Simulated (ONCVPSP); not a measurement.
Input of ONCVPSP 4.0.1:

```
# ATOM AND REFERENCE CONFIGURATION
# atsym  z   nc   nv     iexc    psfile
  Re 75.00    9    5  -102130      upf
#
#   n    l    f
    1    0    2.00
    2    0    2.00
    2    1    6.00
    3    0    2.00
    3    1    6.00
    3    2   10.00
    4    0    2.00
    4    1    6.00
    4    2   10.00
    4    3   14.00
    5    0    2.00
    5    1    6.00
    5    2    6.00
    6    0    1.00
#
# PSEUDOPOTENTIAL AND OPTIMIZATION
# lmax
    3
#
#   l,   rc,      ep,       ncon, nbas, qcut
    0    1.60    0.00    3    7    7.90
    1    1.20    0.00    5    9    6.20
    2    1.85    0.00    4    7    5.50
    3    0.85    0.00    4    8   21.10
#
# LOCAL POTENTIAL
# lloc, lpopt,  rc(5),   dvloc0
    4    5    0.55    2.00
#
# VANDERBILT-KLEINMAN-BYLANDER PROJECTORs
# l, nproj, debl
    0    2    3.90
    1    2    0.50
    2    2    2.60
    3    1    1.20
#
# MODEL CORE CHARGE
# icmod, fcfact, rcfact
    0    0.00    0.00
#
# LOG DERIVATIVE ANALYSIS
# epsh1, epsh2, depsh
   -5.00    5.00    0.04
#
# OUTPUT GRID
# rlmax, drl
    6.00    0.01
#
# TEST CONFIGURATIONS
# ncnf
    4
# nvcnf
#   n    l    f
    5
    4    3   14.00
    5    0    2.00
    5    1    6.00
    5    2    5.00
    6    0    2.00
#
    5
    4    3   14.00
    5    0    2.00
    5    1    6.00
    5    2    5.00
    6    0    1.00
#
    5
    4    3   14.00
    5    0    2.00
    5    1    6.00
    5    2    5.00
    6    0    0.00
#
    5
    4    3   14.00
    5    0    2.00
    5    1    6.00
    5    2    4.00
    6    0    2.00
#
```

Command:
```bash
oncvpsp.x < Re.dat > Re.out
```

Functional and relativity: revPBE, scalar-relativistic.

In the p channel the program set the typed energies aside and used -1.652, 0.250 Ha.

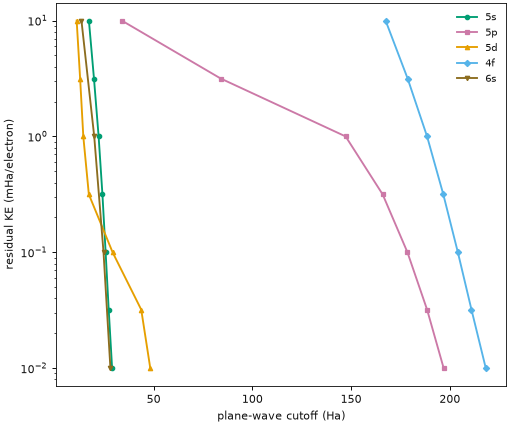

Residual kinetic energy of the pseudo-waves (the first of each channel, and further valence shells) beyond the plane-wave cutoff, as the generator prints it.

**Which wave is the hardest at 1 mHa per electron, and which settings govern it?**

4f, with rc = 0.85 bohr and qcut = 21.1 1/bohr. The optimisation minimises, but can't always remove, the kinetic energy above qcut²/2 = 222.6 Ha, and a larger rc would as a rule soften the wave at some cost in transferability.

**At which cutoff does each wave reach 1 mHa per electron?**

4f: 188 Ha; 5p: 147 Ha; 5s: 22 Ha; 6s: 20 Ha; 5d: 14 Ha.

**Which cutoffs does the potential need for its occupied states?**

188 Ha for 1 mHa and 204 Ha for 0.1 mHa per electron. The first is set by 4f.

The potential isn't sound: its ghost test gives GHOST(-) flagged for s at -1055.3 eV, p at -335.6 eV; GHOST(+) flagged for s at 184.5 eV, d at 130.1 eV.

Cost: the ONCVPSP run behind this took 8.3 s (wall time) on one thread (processor not recorded).
